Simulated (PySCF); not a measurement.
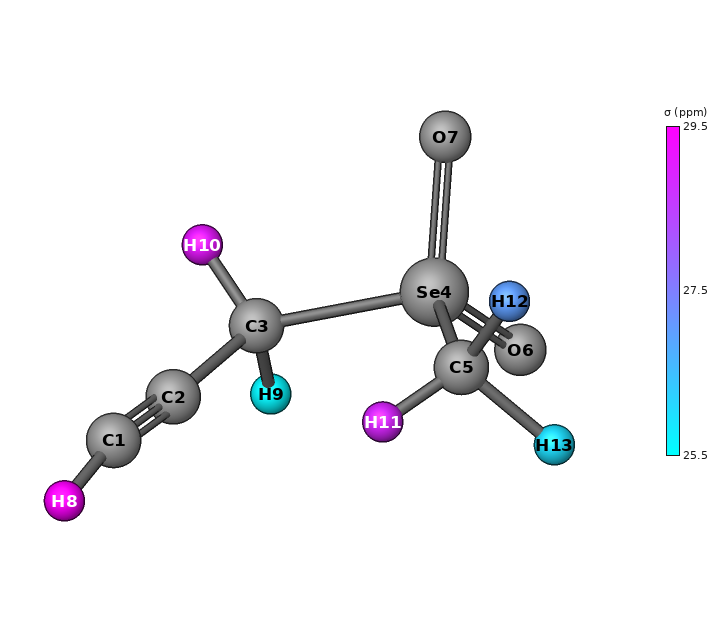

Atoms are coloured by their isotropic NMR shieldings (H only, the others grey). Geometry: a frame of a GFN2-xTB molecular-dynamics simulation, not a minimum. Properties computed with GIAO PBE0/pcSseg-1 NMR shielding, non-relativistic, gas phase (PySCF 2.14.0).

List the isotropic NMR shieldings of the H atoms.

| atom | σ (ppm) |
| --- | --- |
| H8 | 29.49 |
| H9 | 25.63 |
| H10 | 29.12 |
| H11 | 28.89 |
| H12 | 27.01 |
| H13 | 26.01 |

Run time: the PBE0/pcSseg-1 NMR shielding run behind this (13 atoms in its input) needed 60 s of wall time on one thread (processor not recorded).
